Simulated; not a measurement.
# Run report: C₂H₆ClFSi, molecular dynamics (part 1 of 4)

- system: C₂H₆ClFSi
- method: RKS B3LYP-D4/STO-3G

It belongs to a series of runs on one base structure; here: dynamics from the start. Figures and captions count atoms from 1; the log counts them from 0 in places.

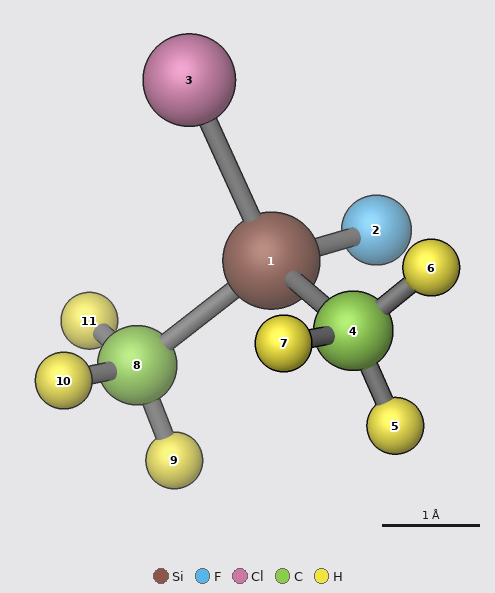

The input geometry (ball-and-stick view, seen at a tilt; atoms are numbered from 1 in the order of the input). Bond lengths as drawn: Cl–Si 2.13 Å, C–H 1.10 Å, C–Si 1.87 Å and F–Si 1.63 Å.

## Input file
```yaml
crystal:
  periodic: [false, false, false]
  atoms:
    - { symbol: Si, position_ang: [-0.030536, -0.003733, -0.016219] }
    - { symbol: F, position_ang: [0.112543, -0.096558, 1.603548] }
    - { symbol: Cl, position_ang: [1.940314, 0.130278, -0.80176] }
    - { symbol: C, position_ang: [-0.946409, 1.55371, -0.512766] }
    - { symbol: H, position_ang: [-1.984355, 1.525529, -0.155717] }
    - { symbol: H, position_ang: [-0.466942, 2.449161, -0.098547] }
    - { symbol: H, position_ang: [-0.965969, 1.655279, -1.60485] }
    - { symbol: C, position_ang: [-0.8124, -1.561503, -0.703928] }
    - { symbol: H, position_ang: [-1.839297, -1.678564, -0.332495] }
    - { symbol: H, position_ang: [-0.850357, -1.519183, -1.799683] }
    - { symbol: H, position_ang: [-0.241991, -2.454515, -0.419383] }
basis:
  gaussian: { orbitals: STO-3G }
hamiltonian:
  xc: b3lyp
  dispersion: d4
md:
  timestep: 1.0
  n_steps: 250
  ensemble: nvt_nose_hoover
  temperature: 3000.0
  initial_velocities: maxwell_boltzmann
  seed: 510287
```

Run on 1 thread of Arm Neoverse V2, 24 GiB of memory available, shared host.

Launched with:
```bash
dft run input.yaml --threads 1 --pin off --max-ram 2048MiB --backend cpu --events-out ev --progress --plain --runs-dir out
```

## Log
```
Engine: dft, aarch64-unknown-linux-gnu
Functional definition: B3LYP
  parameter a0 = 0.2
  parameter ax = 0.72
  parameter ac = 0.81
  exchange = (1 - a0 - ax)*slater_x + ax*b88_x + a0*exact_x
  correlation = (1 - ac)*vwn_rpa_c + ac*lyp_c
538 factors; integrals over basis functions are off by at most 8.2e-6 eV
mean field evaluation 1: about -24996.7631 eV, gradient 2.5e1 eV
mean field evaluation 2: about -24996.9663 eV, gradient 2.7e1 eV
mean field evaluation 4: about -24999.3192 eV, gradient 7.4e-1 eV
mean field evaluation 8: about -24999.2701 eV, gradient 2.2e-3 eV
mean field -24999.27005565 eV, -918.7062294312 hartree, gradient 5.6e-5 eV, S^2 0.000000; 0 other end points of the search recorded, 0 dependent functions left out
the calculation of the forces begins
reference -24999.27025154 eV, -918.7062366301 hartree; 29, 29 occupied and 10, 10 virtual orbitals, 538 factors
md step     0: t =     0.00 fs  T =  3000.0 K  F+E_penalty+E_count = -24999.67327753 eV  E_kin = 3.490020 eV  conserved = -24996.18325756 eV  (20 SCF iters)
these checks for a lower state are left out or cut short: starts, cluster_reference, orbital_swaps, neighbouring_geometries, increment
538 factors; integrals over basis functions are off by at most 8.4e-6 eV
mean field evaluation 16: about -24998.8126 eV, gradient 6.4e-5 eV
mean field -24998.81257289 eV, -918.6894172498 hartree, gradient 8.6e-6 eV, S^2 0.000000; 0 other end points of the search recorded, 0 dependent functions left out
the calculation of the forces begins
reference -24998.81276765 eV, -918.6894244073 hartree; 29, 29 occupied and 10, 10 virtual orbitals, 538 factors
md step     1: t =     1.00 fs  T =  2636.4 K  F+E_penalty+E_count = -24999.21679807 eV  E_kin = 3.067004 eV  conserved = -24996.14980302 eV  (25 SCF iters, 5 dispersion substeps)
[... from here on the SCF iterations and repeated set-up lines of each step are left out, up to the last step ...]
md step     2: t =     2.00 fs  T =  1913.8 K  F+E_penalty+E_count = -24998.32476578 eV  E_kin = 2.226406 eV  conserved = -24996.09844363 eV  (25 SCF iters, 5 dispersion substeps)
md step     3: t =     3.00 fs  T =  1411.5 K  F+E_penalty+E_count = -24997.73468901 eV  E_kin = 1.642099 eV  conserved = -24996.09286253 eV  (24 SCF iters, 5 dispersion substeps)
md step     4: t =     4.00 fs  T =  1262.8 K  F+E_penalty+E_count = -24997.57498412 eV  E_kin = 1.469044 eV  conserved = -24996.10652754 eV  (25 SCF iters, 5 dispersion substeps)
md step     5: t =     5.00 fs  T =  1298.3 K  F+E_penalty+E_count = -24997.63018511 eV  E_kin = 1.510320 eV  conserved = -24996.12092720 eV  (25 SCF iters, 5 dispersion substeps)
md step     6: t =     6.00 fs  T =  1319.8 K  F+E_penalty+E_count = -24997.66516999 eV  E_kin = 1.535433 eV  conserved = -24996.13145763 eV  (25 SCF iters, 5 dispersion substeps)
md step     7: t =     7.00 fs  T =  1256.0 K  F+E_penalty+E_count = -24997.57119718 eV  E_kin = 1.461156 eV  conserved = -24996.11257690 eV  (24 SCF iters, 5 dispersion substeps)
md step     8: t =     8.00 fs  T =  1352.1 K  F+E_penalty+E_count = -24997.66056799 eV  E_kin = 1.572978 eV  conserved = -24996.09112940 eV  (24 SCF iters, 5 dispersion substeps)
md step     9: t =     9.00 fs  T =  1798.8 K  F+E_penalty+E_count = -24998.22014863 eV  E_kin = 2.092567 eV  conserved = -24996.13253480 eV  (23 SCF iters, 5 dispersion substeps)
md step    10: t =    10.00 fs  T =  2135.5 K  F+E_penalty+E_count = -24998.65617736 eV  E_kin = 2.484285 eV  conserved = -24996.17879277 eV  (23 SCF iters, 5 dispersion substeps)
md step    11: t =    11.00 fs  T =  1906.5 K  F+E_penalty+E_count = -24998.34468860 eV  E_kin = 2.217855 eV  conserved = -24996.13587818 eV  (24 SCF iters, 5 dispersion substeps)
md step    12: t =    12.00 fs  T =  1465.6 K  F+E_penalty+E_count = -24997.79599000 eV  E_kin = 1.705017 eV  conserved = -24996.10195069 eV  (25 SCF iters, 5 dispersion substeps)
md step    13: t =    13.00 fs  T =  1218.6 K  F+E_penalty+E_count = -24997.51056449 eV  E_kin = 1.417674 eV  conserved = -24996.10556687 eV  (25 SCF iters, 5 dispersion substeps)
md step    14: t =    14.00 fs  T =  1190.6 K  F+E_penalty+E_count = -24997.47786882 eV  E_kin = 1.385016 eV  conserved = -24996.10722272 eV  (25 SCF iters, 5 dispersion substeps)
md step    15: t =    15.00 fs  T =  1324.3 K  F+E_penalty+E_count = -24997.64118452 eV  E_kin = 1.540644 eV  conserved = -24996.11685797 eV  (24 SCF iters, 5 dispersion substeps)
md step    16: t =    16.00 fs  T =  1501.1 K  F+E_penalty+E_count = -24997.85729084 eV  E_kin = 1.746253 eV  conserved = -24996.12972929 eV  (22 SCF iters, 5 dispersion substeps)
md step    17: t =    17.00 fs  T =  1611.6 K  F+E_penalty+E_count = -24997.97759454 eV  E_kin = 1.874840 eV  conserved = -24996.12424728 eV  (24 SCF iters, 5 dispersion substeps)
md step    18: t =    18.00 fs  T =  1758.0 K  F+E_penalty+E_count = -24998.12560301 eV  E_kin = 2.045109 eV  conserved = -24996.10520369 eV  (24 SCF iters, 5 dispersion substeps)
md step    19: t =    19.00 fs  T =  2121.0 K  F+E_penalty+E_count = -24998.56974518 eV  E_kin = 2.467434 eV  conserved = -24996.13091662 eV  (23 SCF iters, 5 dispersion substeps)
md step    20: t =    20.00 fs  T =  2366.2 K  F+E_penalty+E_count = -24998.90050190 eV  E_kin = 2.752741 eV  conserved = -24996.18103339 eV  (24 SCF iters, 5 dispersion substeps)
md step    21: t =    21.00 fs  T =  2065.0 K  F+E_penalty+E_count = -24998.49845919 eV  E_kin = 2.402311 eV  conserved = -24996.13415489 eV  (24 SCF iters, 5 dispersion substeps)
md step    22: t =    22.00 fs  T =  1555.2 K  F+E_penalty+E_count = -24997.87641369 eV  E_kin = 1.809230 eV  conserved = -24996.10919718 eV  (24 SCF iters, 5 dispersion substeps)
md step    23: t =    23.00 fs  T =  1178.0 K  F+E_penalty+E_count = -24997.42984908 eV  E_kin = 1.370406 eV  conserved = -24996.10463741 eV  (25 SCF iters, 5 dispersion substeps)
md step    24: t =    24.00 fs  T =  1012.6 K  F+E_penalty+E_count = -24997.23046170 eV  E_kin = 1.178038 eV  conserved = -24996.10032695 eV  (25 SCF iters, 5 dispersion substeps)
md step    25: t =    25.00 fs  T =  1074.7 K  F+E_penalty+E_count = -24997.30894504 eV  E_kin = 1.250277 eV  conserved = -24996.10932144 eV  (25 SCF iters, 5 dispersion substeps)
md step    26: t =    26.00 fs  T =  1262.6 K  F+E_penalty+E_count = -24997.53771150 eV  E_kin = 1.468830 eV  conserved = -24996.12279709 eV  (25 SCF iters, 5 dispersion substeps)
md step    27: t =    27.00 fs  T =  1437.1 K  F+E_penalty+E_count = -24997.74330024 eV  E_kin = 1.671841 eV  conserved = -24996.12933216 eV  (24 SCF iters, 5 dispersion substeps)
md step    28: t =    28.00 fs  T =  1558.1 K  F+E_penalty+E_count = -24997.87640248 eV  E_kin = 1.812653 eV  conserved = -24996.12620405 eV  (24 SCF iters, 5 dispersion substeps)
md step    29: t =    29.00 fs  T =  1752.7 K  F+E_penalty+E_count = -24998.08977054 eV  E_kin = 2.038987 eV  conserved = -24996.11850058 eV  (25 SCF iters, 5 dispersion substeps)
md step    30: t =    30.00 fs  T =  2012.1 K  F+E_penalty+E_count = -24998.42672743 eV  E_kin = 2.340796 eV  conserved = -24996.15982846 eV  (25 SCF iters, 5 dispersion substeps)
md step    31: t =    31.00 fs  T =  2026.5 K  F+E_penalty+E_count = -24998.41430002 eV  E_kin = 2.357565 eV  conserved = -24996.13743516 eV  (25 SCF iters, 5 dispersion substeps)
md step    32: t =    32.00 fs  T =  1836.5 K  F+E_penalty+E_count = -24998.18129953 eV  E_kin = 2.136452 eV  conserved = -24996.13221941 eV  (24 SCF iters, 5 dispersion substeps)
md step    33: t =    33.00 fs  T =  1539.5 K  F+E_penalty+E_count = -24997.81390156 eV  E_kin = 1.791018 eV  conserved = -24996.11625441 eV  (25 SCF iters, 5 dispersion substeps)
md step    34: t =    34.00 fs  T =  1284.6 K  F+E_penalty+E_count = -24997.49657224 eV  E_kin = 1.494454 eV  conserved = -24996.10068032 eV  (22 SCF iters, 5 dispersion substeps)
md step    35: t =    35.00 fs  T =  1239.4 K  F+E_penalty+E_count = -24997.43855721 eV  E_kin = 1.441900 eV  conserved = -24996.10003907 eV  (25 SCF iters, 5 dispersion substeps)
md step    36: t =    36.00 fs  T =  1428.7 K  F+E_penalty+E_count = -24997.66105952 eV  E_kin = 1.662093 eV  conserved = -24996.10764074 eV  (25 SCF iters, 5 dispersion substeps)
md step    37: t =    37.00 fs  T =  1737.6 K  F+E_penalty+E_count = -24998.03796904 eV  E_kin = 2.021367 eV  conserved = -24996.13176660 eV  (25 SCF iters, 5 dispersion substeps)
md step    38: t =    38.00 fs  T =  1875.3 K  F+E_penalty+E_count = -24998.21712643 eV  E_kin = 2.181634 eV  conserved = -24996.15826120 eV  (25 SCF iters, 5 dispersion substeps)
md step    39: t =    39.00 fs  T =  1679.9 K  F+E_penalty+E_count = -24997.93971153 eV  E_kin = 1.954280 eV  conserved = -24996.11586172 eV  (25 SCF iters, 5 dispersion substeps)
md step    40: t =    40.00 fs  T =  1541.3 K  F+E_penalty+E_count = -24997.75711292 eV  E_kin = 1.793099 eV  conserved = -24996.10156927 eV  (25 SCF iters, 5 dispersion substeps)
md step    41: t =    41.00 fs  T =  1643.0 K  F+E_penalty+E_count = -24997.90511358 eV  E_kin = 1.911421 eV  conserved = -24996.13849342 eV  (25 SCF iters, 5 dispersion substeps)
md step    42: t =    42.00 fs  T =  1602.9 K  F+E_penalty+E_count = -24997.86011475 eV  E_kin = 1.864701 eV  conserved = -24996.14779173 eV  (24 SCF iters, 5 dispersion substeps)
md step    43: t =    43.00 fs  T =  1257.3 K  F+E_penalty+E_count = -24997.41737992 eV  E_kin = 1.462644 eV  conserved = -24996.11396518 eV  (25 SCF iters, 5 dispersion substeps)
md step    44: t =    44.00 fs  T =   917.6 K  F+E_penalty+E_count = -24996.99231202 eV  E_kin = 1.067432 eV  conserved = -24996.08947852 eV  (25 SCF iters, 5 dispersion substeps)
md step    45: t =    45.00 fs  T =   892.9 K  F+E_penalty+E_count = -24996.95273227 eV  E_kin = 1.038769 eV  conserved = -24996.08319307 eV  (25 SCF iters, 5 dispersion substeps)
md step    46: t =    46.00 fs  T =  1269.8 K  F+E_penalty+E_count = -24997.39804320 eV  E_kin = 1.477249 eV  conserved = -24996.09575214 eV  (25 SCF iters, 5 dispersion substeps)
md step    47: t =    47.00 fs  T =  1849.6 K  F+E_penalty+E_count = -24998.10853878 eV  E_kin = 2.151673 eV  conserved = -24996.14031376 eV  (25 SCF iters, 5 dispersion substeps)
md step    48: t =    48.00 fs  T =  2103.2 K  F+E_penalty+E_count = -24998.43286052 eV  E_kin = 2.446682 eV  conserved = -24996.18058989 eV  (25 SCF iters, 5 dispersion substeps)
md step    49: t =    49.00 fs  T =  1775.9 K  F+E_penalty+E_count = -24997.96735827 eV  E_kin = 2.066011 eV  conserved = -24996.10668974 eV  (24 SCF iters, 5 dispersion substeps)
md step    50: t =    50.00 fs  T =  1658.1 K  F+E_penalty+E_count = -24997.77967798 eV  E_kin = 1.928969 eV  conserved = -24996.06591524 eV  (24 SCF iters, 5 dispersion substeps)
md step    51: t =    51.00 fs  T =  2104.6 K  F+E_penalty+E_count = -24998.38374586 eV  E_kin = 2.448351 eV  conserved = -24996.16162939 eV  (24 SCF iters, 5 dispersion substeps)
md step    52: t =    52.00 fs  T =  2242.2 K  F+E_penalty+E_count = -24998.53804002 eV  E_kin = 2.608448 eV  conserved = -24996.16875279 eV  (21 SCF iters, 5 dispersion substeps)
md step    53: t =    53.00 fs  T =  1795.2 K  F+E_penalty+E_count = -24997.95604046 eV  E_kin = 2.088426 eV  conserved = -24996.11893937 eV  (25 SCF iters, 5 dispersion substeps)
md step    54: t =    54.00 fs  T =  1253.0 K  F+E_penalty+E_count = -24997.28383358 eV  E_kin = 1.457699 eV  conserved = -24996.08680564 eV  (25 SCF iters, 5 dispersion substeps)
md step    55: t =    55.00 fs  T =  1042.6 K  F+E_penalty+E_count = -24997.02126811 eV  E_kin = 1.212913 eV  conserved = -24996.07623575 eV  (25 SCF iters, 5 dispersion substeps)
md step    56: t =    56.00 fs  T =  1309.8 K  F+E_penalty+E_count = -24997.33654897 eV  E_kin = 1.523701 eV  conserved = -24996.08831422 eV  (25 SCF iters, 5 dispersion substeps)
md step    57: t =    57.00 fs  T =  1873.8 K  F+E_penalty+E_count = -24998.02751898 eV  E_kin = 2.179815 eV  conserved = -24996.13366311 eV  (25 SCF iters, 5 dispersion substeps)
md step    58: t =    58.00 fs  T =  2187.4 K  F+E_penalty+E_count = -24998.42420149 eV  E_kin = 2.544708 eV  conserved = -24996.17904440 eV  (24 SCF iters, 5 dispersion substeps)
md step    59: t =    59.00 fs  T =  1885.2 K  F+E_penalty+E_count = -24998.00546443 eV  E_kin = 2.193159 eV  conserved = -24996.12565047 eV  (24 SCF iters, 5 dispersion substeps)
md step    60: t =    60.00 fs  T =  1551.6 K  F+E_penalty+E_count = -24997.54902659 eV  E_kin = 1.805083 eV  conserved = -24996.06909896 eV  (23 SCF iters, 5 dispersion substeps)
md step    61: t =    61.00 fs  T =  1780.3 K  F+E_penalty+E_count = -24997.85560874 eV  E_kin = 2.071109 eV  conserved = -24996.12130845 eV  (24 SCF iters, 5 dispersion substeps)
md step    62: t =    62.00 fs  T =  2076.9 K  F+E_penalty+E_count = -24998.22903798 eV  E_kin = 2.416146 eV  conserved = -24996.16339350 eV  (24 SCF iters, 5 dispersion substeps)
md step    63: t =    63.00 fs  T =  1901.6 K  F+E_penalty+E_count = -24997.97696454 eV  E_kin = 2.212156 eV  conserved = -24996.12960365 eV  (25 SCF iters, 5 dispersion substeps)
md step    64: t =    64.00 fs  T =  1499.4 K  F+E_penalty+E_count = -24997.45913903 eV  E_kin = 1.744340 eV  conserved = -24996.09197619 eV  (25 SCF iters, 5 dispersion substeps)
md step    65: t =    65.00 fs  T =  1325.8 K  F+E_penalty+E_count = -24997.22909616 eV  E_kin = 1.542339 eV  conserved = -24996.07439350 eV  (25 SCF iters, 5 dispersion substeps)
md step    66: t =    66.00 fs  T =  1608.4 K  F+E_penalty+E_count = -24997.55707878 eV  E_kin = 1.871065 eV  conserved = -24996.08471322 eV  (24 SCF iters, 5 dispersion substeps)
md step    67: t =    67.00 fs  T =  2206.4 K  F+E_penalty+E_count = -24998.28017802 eV  E_kin = 2.566779 eV  conserved = -24996.12669270 eV  (24 SCF iters, 5 dispersion substeps)
md step    68: t =    68.00 fs  T =  2607.4 K  F+E_penalty+E_count = -24998.77588226 eV  E_kin = 3.033250 eV  conserved = -24996.17450448 eV  (24 SCF iters, 5 dispersion substeps)
md step    69: t =    69.00 fs  T =  2395.1 K  F+E_penalty+E_count = -24998.47016218 eV  E_kin = 2.786276 eV  conserved = -24996.13516438 eV  (25 SCF iters, 5 dispersion substeps)
md step    70: t =    70.00 fs  T =  2100.2 K  F+E_penalty+E_count = -24998.03641844 eV  E_kin = 2.443251 eV  conserved = -24996.06199571 eV  (21 SCF iters, 5 dispersion substeps)
md step    71: t =    71.00 fs  T =  2363.1 K  F+E_penalty+E_count = -24998.38598996 eV  E_kin = 2.749144 eV  conserved = -24996.12324452 eV  (24 SCF iters, 5 dispersion substeps)
md step    72: t =    72.00 fs  T =  2587.6 K  F+E_penalty+E_count = -24998.67571596 eV  E_kin = 3.010230 eV  conserved = -24996.17149419 eV  (23 SCF iters, 5 dispersion substeps)
md step    73: t =    73.00 fs  T =  2174.4 K  F+E_penalty+E_count = -24998.13873076 eV  E_kin = 2.529596 eV  conserved = -24996.13408943 eV  (25 SCF iters, 5 dispersion substeps)
md step    74: t =    74.00 fs  T =  1439.7 K  F+E_penalty+E_count = -24997.21764981 eV  E_kin = 1.674834 eV  conserved = -24996.08225837 eV  (25 SCF iters, 5 dispersion substeps)
md step    75: t =    75.00 fs  T =   987.8 K  F+E_penalty+E_count = -24996.66419043 eV  E_kin = 1.149132 eV  conserved = -24996.06436582 eV  (25 SCF iters, 5 dispersion substeps)
md step    76: t =    76.00 fs  T =  1069.9 K  F+E_penalty+E_count = -24996.76524216 eV  E_kin = 1.244649 eV  conserved = -24996.07841350 eV  (25 SCF iters, 5 dispersion substeps)
md step    77: t =    77.00 fs  T =  1520.5 K  F+E_penalty+E_count = -24997.31198705 eV  E_kin = 1.768903 eV  conserved = -24996.11179953 eV  (25 SCF iters, 5 dispersion substeps)
md step    78: t =    78.00 fs  T =  1898.3 K  F+E_penalty+E_count = -24997.78081556 eV  E_kin = 2.208405 eV  conserved = -24996.15567563 eV  (25 SCF iters, 5 dispersion substeps)
md step    79: t =    79.00 fs  T =  1756.5 K  F+E_penalty+E_count = -24997.58859408 eV  E_kin = 2.043432 eV  conserved = -24996.14411677 eV  (24 SCF iters, 5 dispersion substeps)
md step    80: t =    80.00 fs  T =  1384.7 K  F+E_penalty+E_count = -24997.05159171 eV  E_kin = 1.610931 eV  conserved = -24996.05322619 eV  (25 SCF iters, 5 dispersion substeps)
md step    81: t =    81.00 fs  T =  1627.0 K  F+E_penalty+E_count = -24997.35784259 eV  E_kin = 1.892699 eV  conserved = -24996.09090796 eV  (24 SCF iters, 5 dispersion substeps)
md step    82: t =    82.00 fs  T =  2145.4 K  F+E_penalty+E_count = -24998.02620924 eV  E_kin = 2.495864 eV  conserved = -24996.17279122 eV  (24 SCF iters, 5 dispersion substeps)
md step    83: t =    83.00 fs  T =  2080.6 K  F+E_penalty+E_count = -24997.89534840 eV  E_kin = 2.420439 eV  conserved = -24996.13613951 eV  (25 SCF iters, 5 dispersion substeps)
md step    84: t =    84.00 fs  T =  1640.1 K  F+E_penalty+E_count = -24997.31284299 eV  E_kin = 1.907975 eV  conserved = -24996.08271979 eV  (25 SCF iters, 5 dispersion substeps)
md step    85: t =    85.00 fs  T =  1421.2 K  F+E_penalty+E_count = -24997.03254889 eV  E_kin = 1.653334 eV  conserved = -24996.07085011 eV  (25 SCF iters, 5 dispersion substeps)
md step    86: t =    86.00 fs  T =  1624.5 K  F+E_penalty+E_count = -24997.26813333 eV  E_kin = 1.889840 eV  conserved = -24996.08376759 eV  (25 SCF iters, 5 dispersion substeps)
md step    87: t =    87.00 fs  T =  2102.6 K  F+E_penalty+E_count = -24997.83143698 eV  E_kin = 2.446008 eV  conserved = -24996.10795550 eV  (25 SCF iters, 5 dispersion substeps)
md step    88: t =    88.00 fs  T =  2536.2 K  F+E_penalty+E_count = -24998.34605681 eV  E_kin = 2.950434 eV  conserved = -24996.13943438 eV  (22 SCF iters, 5 dispersion substeps)
md step    89: t =    89.00 fs  T =  2614.2 K  F+E_penalty+E_count = -24998.40619394 eV  E_kin = 3.041146 eV  conserved = -24996.13247738 eV  (25 SCF iters, 5 dispersion substeps)
md step    90: t =    90.00 fs  T =  2487.4 K  F+E_penalty+E_count = -24998.18883031 eV  E_kin = 2.893648 eV  conserved = -24996.08596196 eV  (24 SCF iters, 5 dispersion substeps)
md step    91: t =    91.00 fs  T =  2623.1 K  F+E_penalty+E_count = -24998.33489007 eV  E_kin = 3.051588 eV  conserved = -24996.09742912 eV  (24 SCF iters, 5 dispersion substeps)
md step    92: t =    92.00 fs  T =  2824.1 K  F+E_penalty+E_count = -24998.61148212 eV  E_kin = 3.285405 eV  conserved = -24996.16501401 eV  (24 SCF iters, 5 dispersion substeps)
md step    93: t =    93.00 fs  T =  2482.1 K  F+E_penalty+E_count = -24998.15539724 eV  E_kin = 2.887540 eV  conserved = -24996.13086219 eV  (25 SCF iters, 5 dispersion substeps)
md step    94: t =    94.00 fs  T =  1809.1 K  F+E_penalty+E_count = -24997.30351187 eV  E_kin = 2.104616 eV  conserved = -24996.08132523 eV  (25 SCF iters, 5 dispersion substeps)
md step    95: t =    95.00 fs  T =  1346.7 K  F+E_penalty+E_count = -24996.74114780 eV  E_kin = 1.566648 eV  conserved = -24996.07125069 eV  (25 SCF iters, 5 dispersion substeps)
md step    96: t =    96.00 fs  T =  1275.4 K  F+E_penalty+E_count = -24996.64920211 eV  E_kin = 1.483668 eV  conserved = -24996.07425418 eV  (25 SCF iters, 5 dispersion substeps)
md step    97: t =    97.00 fs  T =  1544.5 K  F+E_penalty+E_count = -24996.96344222 eV  E_kin = 1.796783 eV  conserved = -24996.08833024 eV  (26 SCF iters, 5 dispersion substeps)
md step    98: t =    98.00 fs  T =  1953.8 K  F+E_penalty+E_count = -24997.45164240 eV  E_kin = 2.272923 eV  conserved = -24996.11651626 eV  (25 SCF iters, 5 dispersion substeps)
md step    99: t =    99.00 fs  T =  2201.7 K  F+E_penalty+E_count = -24997.72945338 eV  E_kin = 2.561286 eV  conserved = -24996.12512291 eV  (25 SCF iters, 5 dispersion substeps)
md step   100: t =   100.00 fs  T =  2219.8 K  F+E_penalty+E_count = -24997.71512454 eV  E_kin = 2.582356 eV  conserved = -24996.11006467 eV  (24 SCF iters, 5 dispersion substeps)
md step   101: t =   101.00 fs  T =  2222.3 K  F+E_penalty+E_count = -24997.67807526 eV  E_kin = 2.585281 eV  conserved = -24996.09046408 eV  (23 SCF iters, 5 dispersion substeps)
md step   102: t =   102.00 fs  T =  2473.8 K  F+E_penalty+E_count = -24997.97275379 eV  E_kin = 2.877855 eV  conserved = -24996.11402490 eV  (24 SCF iters, 5 dispersion substeps)
```

Time and hardware: the B3LYP-D4/STO-3G dynamics run behind this (11 atoms in its input) took 9.2 min on one thread of Arm Neoverse V2. The machine was shared, so the time is rough. The program was a development build.
